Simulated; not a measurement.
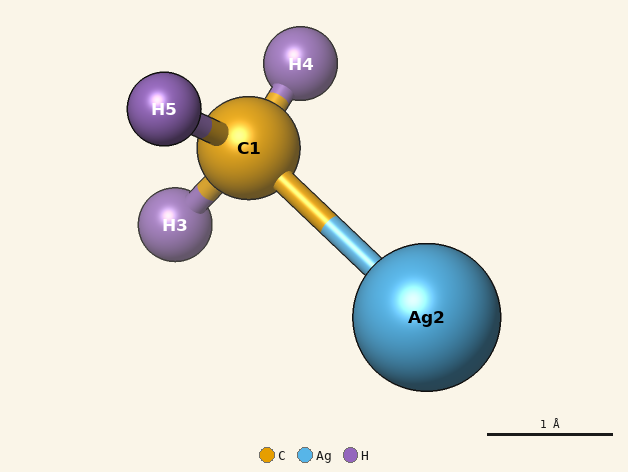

Simulated data, not a measurement (program: the program).

Orthographic view. Atoms fade into the background with distance from the viewer. Charge 0, singlet. Geometry: atoms displaced at random (about 0.04 Å) from a stationary point of PBE0-D4.

Write a Z-matrix (Å, degrees) in the order of the atom numbers, with these reference atoms: 2 to 1; 3 to 1, 2; 4 to 1, 3, 2; 5 to 1, 4, 3.

```
C  
Ag   1   2.116
H    1   1.036   2   102.4
H    1   0.870   3   119.8   2   120.8
H    1   1.139   4   112.3   3  -124.0
```

Cost: the PBE-D4/def2-TZVPP run behind this (5 atoms in its input) needed 0.7 s (wall time) on 2 threads (processor not recorded). The program was a development build.
